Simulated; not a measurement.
## Geometry relaxation, with input and output: BSiH3OF2 (charge +1)

System: BSiH3OF2, charge +1, multiplicity 2.
Method: HF/3-21G, UHF.

The geometry was optimised with HF/3-21G. Figures and captions count atoms from 1; the log counts them from 0 in places.

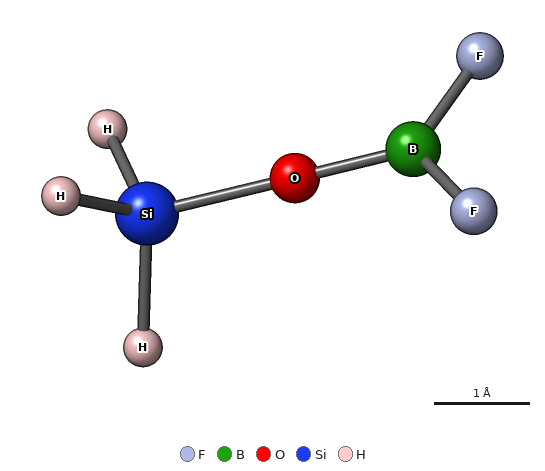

Fig. 1: The starting structure (ball-and-stick view, seen at a tilt). Bond lengths as drawn: B–F 1.34 Å, B–O 1.33 Å, H–Si 1.48 Å and O–Si 1.67 Å.

**Input**
```yaml
crystal:
  periodic: [false, false, false]
  atoms:
    - symbol: F
      position_ang: [1.848640, -1.649623, 0.947545]
    - symbol: B
      position_ang: [0.542020, -1.394383, 0.756756]
    - symbol: F
      position_ang: [-0.305710, -2.329341, 1.221396]
    - symbol: O
      position_ang: [0.114839, -0.287059, 0.146953]
    - symbol: Si
      position_ang: [-0.410859, 1.097648, -0.615194]
    - symbol: H
      position_ang: [-1.269049, 1.863911, 0.314336]
    - symbol: H
      position_ang: [0.754583, 1.919784, -1.007713]
    - symbol: H
      position_ang: [-1.182365, 0.721864, -1.819878]
basis:
  gaussian:
    orbitals: 3-21G.json
total_charge: 1
magnetization:
  spin_polarized: true
  initial_magnetization: 1
hamiltonian:
  xc: hf
relax: {}
```

Run on 1 thread of AMD EPYC (Zen 5), 16 GiB of memory available, shared host.

Run as:
```bash
dft run input.yaml --threads 1 --pin off --max-ram 3480MiB --events-out events.jsonl --progress --plain --runs-dir runs
```

**The program's output**
```
The last accepted step is kept in runs//last_step.txt (removed where the run ends without a failure and the disk answers)
Functional definition: HF
  name "HF"
  exchange = exact_x
  correlation = 0
626 factors; integrals over basis functions are off by at most 2.6e-4 eV
mean field evaluation 1: about -15932.5356 eV, gradient 4.1e1 eV
mean field evaluation 2: about -15932.5405 eV, gradient 4.1e1 eV
mean field evaluation 4: about -15938.7085 eV, gradient 3.1e0 eV
mean field evaluation 8: about -15938.9641 eV, gradient 1.3e0 eV
mean field evaluation 16: about -15939.4535 eV, gradient 1.6e-5 eV
mean field evaluation 32: about -15939.0298 eV, gradient 2.9e-1 eV
mean field evaluation 64: about -15939.3552 eV, gradient 1.9e0 eV
mean field evaluation 96: about -15938.8637 eV, gradient 1.3e0 eV
mean field -15939.45351611 eV, -585.7641125672 hartree, gradient 2.2e-5 eV, S^2 0.765528; 3 other end points of the search recorded, 0 dependent functions left out
the calculation of the forces begins
reference -15939.45351611 eV, -585.7641125672 hartree; 24, 23 occupied and 31, 32 virtual orbitals, 626 factors
relax step   1: F+E_penalty+E_count = -15939.45351611 eV  Δ(F+E_penalty+E_count) = +0.000e0 eV  max|allowed force component| = 7.265e0 eV/Å  Δτ_max = 0.0000 Å  (186 SCF iters, accepted)
these checks for a lower state are left out or cut short: starts, cluster_reference, orbital_swaps, neighbouring_geometries, increment
626 factors; integrals over basis functions are off by at most 2.6e-4 eV
mean field -15940.28320905 eV, -585.7946032205 hartree, gradient 2.4e-6 eV, S^2 0.758728; 0 other end points of the search recorded, 0 dependent functions left out
the calculation of the forces begins
reference -15940.28320905 eV, -585.7946032205 hartree; 24, 23 occupied and 31, 32 virtual orbitals, 626 factors
relax step   2: F+E_penalty+E_count = -15940.28320905 eV  Δ(F+E_penalty+E_count) = -8.297e-1 eV  max|allowed force component| = 3.274e0 eV/Å  Δτ_max = 0.1186 Å  (63 SCF iters, accepted)
these checks for a lower state are left out or cut short: starts, cluster_reference, orbital_swaps, neighbouring_geometries, increment
626 factors; integrals over basis functions are off by at most 2.6e-4 eV
mean field -15940.68025029 eV, -585.8091942172 hartree, gradient 2.4e-5 eV, S^2 0.755380; 0 other end points of the search recorded, 0 dependent functions left out
the calculation of the forces begins
reference -15940.68025029 eV, -585.8091942172 hartree; 24, 23 occupied and 31, 32 virtual orbitals, 626 factors
relax step   3: F+E_penalty+E_count = -15940.68025029 eV  Δ(F+E_penalty+E_count) = -3.970e-1 eV  max|allowed force component| = 4.809e-1 eV/Å  Δτ_max = 0.1078 Å  (41 SCF iters, accepted)
these checks for a lower state are left out or cut short: starts, cluster_reference, orbital_swaps, neighbouring_geometries, increment
626 factors; integrals over basis functions are off by at most 2.6e-4 eV
mean field evaluation 128: about -15940.6999 eV, gradient 2.0e-5 eV
mean field -15940.69993441 eV, -585.8099175950 hartree, gradient 1.2e-5 eV, S^2 0.755180; 0 other end points of the search recorded, 0 dependent functions left out
the calculation of the forces begins
reference -15940.69993441 eV, -585.8099175950 hartree; 24, 23 occupied and 31, 32 virtual orbitals, 626 factors
relax step   4: F+E_penalty+E_count = -15940.69993441 eV  Δ(F+E_penalty+E_count) = -1.968e-2 eV  max|allowed force component| = 2.043e-1 eV/Å  Δτ_max = 0.0616 Å  (39 SCF iters, accepted)
these checks for a lower state are left out or cut short: starts, cluster_reference, orbital_swaps, neighbouring_geometries, increment
626 factors; integrals over basis functions are off by at most 2.6e-4 eV
mean field -15940.59187524 eV, -585.8059464938 hartree, gradient 2.0e-5 eV, S^2 0.755139; 0 other end points of the search recorded, 0 dependent functions left out
the calculation of the forces begins
reference -15940.59187524 eV, -585.8059464938 hartree; 24, 23 occupied and 31, 32 virtual orbitals, 626 factors
relax step   5: F+E_penalty+E_count = -15940.59187524 eV  Δ(F+E_penalty+E_count) = +1.081e-1 eV  max|allowed force component| = 1.349e0 eV/Å  Δτ_max = 0.1077 Å  (42 SCF iters, rejected (line search))
these checks for a lower state are left out or cut short: starts, cluster_reference, orbital_swaps, neighbouring_geometries, increment
626 factors; integrals over basis functions are off by at most 2.6e-4 eV
mean field -15940.70283376 eV, -585.8100241441 hartree, gradient 1.2e-6 eV, S^2 0.755146; 0 other end points of the search recorded, 0 dependent functions left out
the calculation of the forces begins
reference -15940.70283376 eV, -585.8100241441 hartree; 24, 23 occupied and 31, 32 virtual orbitals, 626 factors
relax step   6: F+E_penalty+E_count = -15940.70283376 eV  Δ(F+E_penalty+E_count) = -2.899e-3 eV  max|allowed force component| = 7.124e-2 eV/Å  Δτ_max = 0.0231 Å  (61 SCF iters, accepted)
these checks for a lower state are left out or cut short: starts, cluster_reference, orbital_swaps, neighbouring_geometries, increment
626 factors; integrals over basis functions are off by at most 2.6e-4 eV
mean field -15940.70309774 eV, -585.8100338454 hartree, gradient 8.2e-6 eV, S^2 0.755157; 0 other end points of the search recorded, 0 dependent functions left out
the calculation of the forces begins
reference -15940.70309774 eV, -585.8100338454 hartree; 24, 23 occupied and 31, 32 virtual orbitals, 626 factors
relax step   7: F+E_penalty+E_count = -15940.70309774 eV  Δ(F+E_penalty+E_count) = -2.640e-4 eV  max|allowed force component| = 5.050e-2 eV/Å  Δτ_max = 0.0100 Å  (39 SCF iters, accepted)
these checks for a lower state are left out or cut short: starts, cluster_reference, orbital_swaps, neighbouring_geometries, increment
626 factors; integrals over basis functions are off by at most 2.6e-4 eV
mean field evaluation 160: about -15940.7033 eV, gradient 8.9e-6 eV
mean field -15940.70325012 eV, -585.8100394452 hartree, gradient 8.9e-6 eV, S^2 0.755154; 0 other end points of the search recorded, 0 dependent functions left out
the calculation of the forces begins
reference -15940.70325012 eV, -585.8100394452 hartree; 24, 23 occupied and 31, 32 virtual orbitals, 626 factors
relax step   8: F+E_penalty+E_count = -15940.70325012 eV  Δ(F+E_penalty+E_count) = -1.524e-4 eV  max|allowed force component| = 1.383e-2 eV/Å  Δτ_max = 0.0056 Å  (34 SCF iters, accepted)
these checks for a lower state are left out or cut short: starts, cluster_reference, orbital_swaps, neighbouring_geometries, increment
626 factors; integrals over basis functions are off by at most 2.6e-4 eV
mean field -15940.70327715 eV, -585.8100404384 hartree, gradient 8.1e-6 eV, S^2 0.755158; 0 other end points of the search recorded, 0 dependent functions left out
the calculation of the forces begins
reference -15940.70327715 eV, -585.8100404384 hartree; 24, 23 occupied and 31, 32 virtual orbitals, 626 factors
relax step   9: F+E_penalty+E_count = -15940.70327715 eV  Δ(F+E_penalty+E_count) = -2.703e-5 eV  max|allowed force component| = 5.771e-3 eV/Å  Δτ_max = 0.0049 Å  (40 SCF iters, accepted)
626 factors; integrals over basis functions are off by at most 2.6e-4 eV
mean field evaluation 192: about -15940.5364 eV, gradient 4.1e-1 eV
mean field evaluation 224: about -15936.0756 eV, gradient 3.1e0 eV
```

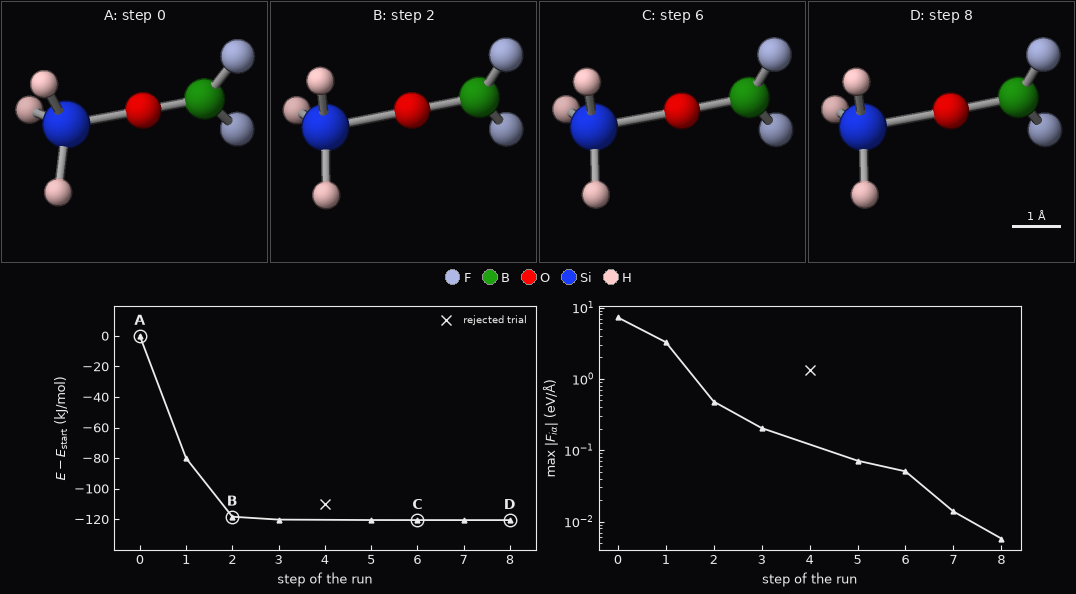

Fig. 2: Frames of the relaxation (ball-and-stick view, seen at a tilt) above the curves, on which the letters mark them (the first geometry is step 0 here and step 1 in the log).

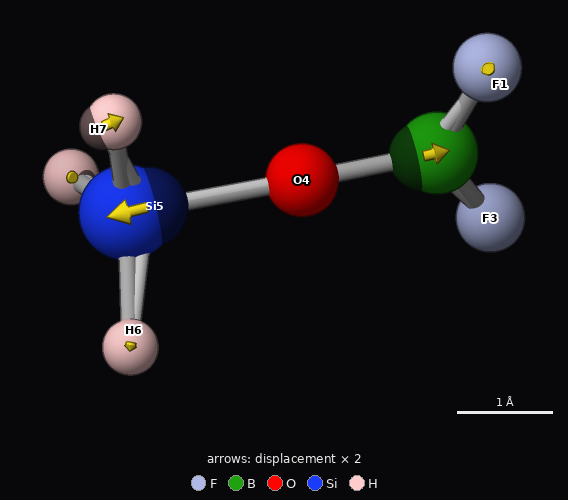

Fig. 3: Start (faint) and end (solid) with the displacements as yellow arrows, magnified 2 times (ball-and-stick view, seen at a tilt). The two geometries are laid on each other by the best rigid fit. Over 8 geometry steps the energy falls by 120.6 kJ/mol. The largest force component goes from 7.3 to 0.0058 eV/Å. The line search rejected the trial step at point 4 (counted from 0) and went back. The atom that moves furthest after the best rigid fit is Si5 (0.23 Å). Largest moves by element: Si 0.23 Å, B 0.15 Å, H 0.12 Å, F 0.07 Å, O 0.02 Å. Among the contacts that change: O4–Si5 1.666 → 1.907 Å, B2–O4 1.334 → 1.468 Å, B2–F3 1.345 → 1.307 Å, Si5–H6 1.479 → 1.461 Å. Among the angles that change: O4–Si5–H7 109.6° → 95.9°, F1–B2–F3 115.6° → 128.9°, O4–Si5–H6 109.0° → 100.8°. (Atoms are counted from 1 in the order of the input.)

```
mean field -15940.70327715 eV, -585.8100404384 hartree, gradient 8.1e-6 eV, S^2 0.755158; 3 other end points of the search recorded, 0 dependent functions left out
the calculation of the forces begins
reference -15940.70327715 eV, -585.8100404384 hartree; 24, 23 occupied and 31, 32 virtual orbitals, 626 factors
Total energy: -15940.70327715 eV, -585.8100404384 hartree
Atom 0 at     1.897796    -1.607272     0.925797 Å, force     0.002291     0.000986    -0.000443 eV/Å
Atom 1 at     0.598271    -1.513733     0.822835 Å, force    -0.005771    -0.004040     0.001757 eV/Å
Atom 2 at    -0.320113    -2.348772     1.232254 Å, force     0.002269     0.001042    -0.000378 eV/Å
Atom 3 at     0.100404    -0.304650     0.155587 Å, force    -0.001181     0.002783    -0.002135 eV/Å
Atom 4 at    -0.502814     1.280357    -0.716718 Å, force     0.004802     0.002452     0.000295 eV/Å
Atom 5 at    -1.300765     1.889641     0.344781 Å, force    -0.000500    -0.000922     0.000903 eV/Å
Atom 6 at     0.829900     1.836353    -0.959313 Å, force    -0.001593    -0.000008    -0.000149 eV/Å
Atom 7 at    -1.210578     0.710877    -1.861022 Å, force    -0.000318    -0.002293     0.000149 eV/Å
Dipole moment:    -0.376259     0.943350    -0.520064 e Å
```

**Trajectory as extended XYZ (Å, eV, eV/Å), 9 frames, from step=1 to step=9**
```
8
Properties=species:S:1:pos:R:3:forces:R:3 step=1 energy=-15939.45352
F     1.8486   -1.6496    0.9475   -1.2901   1.2283  -0.7104
B     0.5420   -1.3944    0.7568    2.7828  -7.2649   4.0000
F    -0.3057   -2.3293    1.2214    0.1771   1.6943  -0.8986
O     0.1148   -0.2871    0.1470   -0.1170   1.0004  -0.5403
Si   -0.4109    1.0976   -0.6152   -2.7536   4.7603  -2.6573
H    -1.2690    1.8639    0.3143    0.3240  -0.4496   0.2897
H     0.7546    1.9198   -1.0077    0.5503  -0.4893   0.2836
H    -1.1824    0.7219   -1.8199    0.3264  -0.4796   0.2333
8
Properties=species:S:1:pos:R:3:forces:R:3 step=2 energy=-15940.28321
F     1.8535   -1.6033    0.9230   -0.5775   0.7422  -0.4213
B     0.5534   -1.4110    0.7660    1.4254  -3.2740   1.8107
F    -0.3142   -2.3059    1.2085   -0.1300   0.8744  -0.4733
O     0.0905   -0.2498    0.1260    0.3650  -0.7888   0.4365
Si   -0.4846    1.1746   -0.6593   -0.8995   2.9812  -1.6321
H    -1.2629    1.8541    0.3999    0.0974  -0.2445  -0.2772
H     0.8276    1.8386   -0.9614   -0.3521  -0.3883   0.1938
H    -1.1711    0.6456   -1.8586    0.0712   0.0978   0.3628
8
Properties=species:S:1:pos:R:3:forces:R:3 step=3 energy=-15940.68025
F     1.8942   -1.6238    0.9350    0.2113   0.1780  -0.0796
B     0.6020   -1.4939    0.8136    0.1051  -0.2038   0.0944
F    -0.3094   -2.3339    1.2229   -0.2711   0.0368  -0.0241
O     0.1160   -0.2824    0.1450   -0.0707  -0.3262   0.1769
Si   -0.5114    1.2662   -0.7095    0.3289   0.4432  -0.2243
H    -1.3227    1.8905    0.3378    0.0892  -0.0350  -0.0038
H     0.8568    1.8052   -0.9423   -0.4809  -0.0799   0.0231
H    -1.2334    0.7149   -1.8583    0.0882  -0.0132   0.0375
8
Properties=species:S:1:pos:R:3:forces:R:3 step=4 energy=-15940.69993
F     1.8980   -1.6172    0.9405   -0.0136   0.0387  -0.1131
B     0.6006   -1.5223    0.8123   -0.0341   0.0950   0.2043
F    -0.3179   -2.3488    1.2394   -0.0328  -0.0096  -0.0882
O     0.1005   -0.3064    0.1518    0.0864  -0.0884  -0.0190
Si   -0.5055    1.2821   -0.7170    0.0819   0.0461  -0.0218
H    -1.2989    1.8923    0.3483   -0.0063  -0.0225  -0.0116
H     0.8251    1.8516   -0.9675   -0.0712  -0.0610   0.0289
H    -1.2098    0.7114   -1.8636   -0.0104   0.0017   0.0205
8
Properties=species:S:1:pos:R:3:forces:R:3 step=5 energy=-15940.59188 accepted=F
F     1.9039   -1.6379    0.8885   -0.6708   0.3332   0.4937
B     0.5938   -1.4830    0.9124    0.1118  -1.0458  -1.3487
F    -0.3242   -2.3866    1.1957    0.4356   0.6433   0.3757
O     0.0902   -0.3048    0.1843    0.1634   0.2695   0.3546
Si   -0.4996    1.2914   -0.7275   -0.1864  -0.2484   0.1283
H    -1.2856    1.8933    0.3447   -0.0743   0.0264  -0.0193
H     0.8050    1.8736   -0.9869    0.2806   0.0265   0.0052
H    -1.1915    0.6969   -1.8670   -0.0597  -0.0047   0.0106
8
Properties=species:S:1:pos:R:3:forces:R:3 step=6 energy=-15940.70283
F     1.8948   -1.6025    0.9230    0.0260  -0.0458   0.0247
B     0.5948   -1.5138    0.8225    0.0543   0.0072   0.0005
F    -0.3234   -2.3480    1.2322   -0.0078  -0.0133   0.0059
O     0.1045   -0.3043    0.1550   -0.0712   0.0380  -0.0238
Si   -0.5001    1.2793   -0.7160    0.0064   0.0073  -0.0044
H    -1.2990    1.8845    0.3456   -0.0096   0.0128   0.0188
H     0.8296    1.8400   -0.9609    0.0083   0.0019  -0.0013
H    -1.2090    0.7076   -1.8573   -0.0065  -0.0082  -0.0205
8
Properties=species:S:1:pos:R:3:forces:R:3 step=7 energy=-15940.70310
F     1.8970   -1.6115    0.9267   -0.0337   0.0213   0.0007
B     0.5971   -1.5136    0.8248    0.0293  -0.0505  -0.0092
F    -0.3209   -2.3509    1.2317    0.0053   0.0342  -0.0047
O     0.1019   -0.3040    0.1564    0.0063   0.0028   0.0096
Si   -0.5021    1.2806   -0.7167    0.0039   0.0157  -0.0102
H    -1.2992    1.8891    0.3458   -0.0058  -0.0039   0.0009
H     0.8266    1.8449   -0.9643    0.0006  -0.0167   0.0096
H    -1.2084    0.7082   -1.8603   -0.0059  -0.0029   0.0034
8
Properties=species:S:1:pos:R:3:forces:R:3 step=8 energy=-15940.70325
F     1.8971   -1.6093    0.9273   -0.0015   0.0008  -0.0056
B     0.5977   -1.5145    0.8223    0.0138   0.0131   0.0080
F    -0.3211   -2.3486    1.2323   -0.0088   0.0021  -0.0067
O     0.1028   -0.3038    0.1551   -0.0054  -0.0122   0.0026
Si   -0.5024    1.2811   -0.7169    0.0123   0.0003  -0.0003
H    -1.3006    1.8883    0.3455   -0.0008   0.0011   0.0013
H     0.8289    1.8405   -0.9616   -0.0086  -0.0053   0.0025
H    -1.2103    0.7090   -1.8598   -0.0009   0.0001  -0.0018
8
Properties=species:S:1:pos:R:3:forces:R:3 step=9 energy=-15940.70328
F     1.8978   -1.6073    0.9258    0.0023   0.0010  -0.0004
B     0.5983   -1.5137    0.8228   -0.0058  -0.0040   0.0018
F    -0.3201   -2.3488    1.2323    0.0023   0.0010  -0.0004
O     0.1004   -0.3046    0.1556   -0.0012   0.0028  -0.0021
Si   -0.5028    1.2804   -0.7167    0.0048   0.0025   0.0003
H    -1.3008    1.8896    0.3448   -0.0005  -0.0009   0.0009
H     0.8299    1.8364   -0.9593   -0.0016   0.0000  -0.0001
H    -1.2106    0.7109   -1.8610   -0.0003  -0.0023   0.0001
```

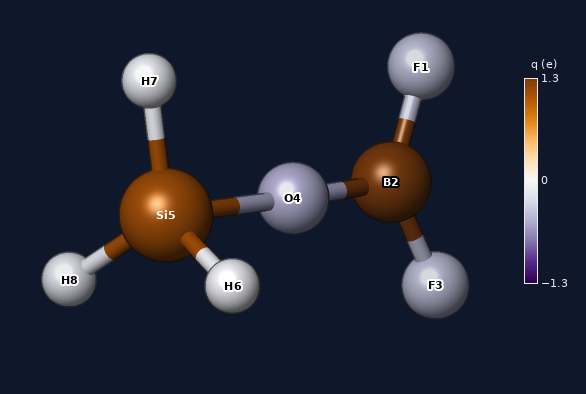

Fig. 4: Mulliken charges, as the colour of each atom (ball-and-stick view, seen at a tilt; atoms are numbered from 1 in the order of the input; Mulliken charges depend strongly on the basis). By element: F −0.32, B +1.28, O −0.46, Si +1.14 and H −0.10 e.

**Key numbers**

| quantity | value |
| --- | --- |
| outcome | converged |
| total energy | −585.810040 hartree |
| basis functions | 55 |
| largest force | 0.007 eV/Å |
| ⟨S²⟩ | 0.755 |
| SCF solution under orbital rotations | stable |
| wall time | 7.2 s |
| peak memory | 0.16 GiB |
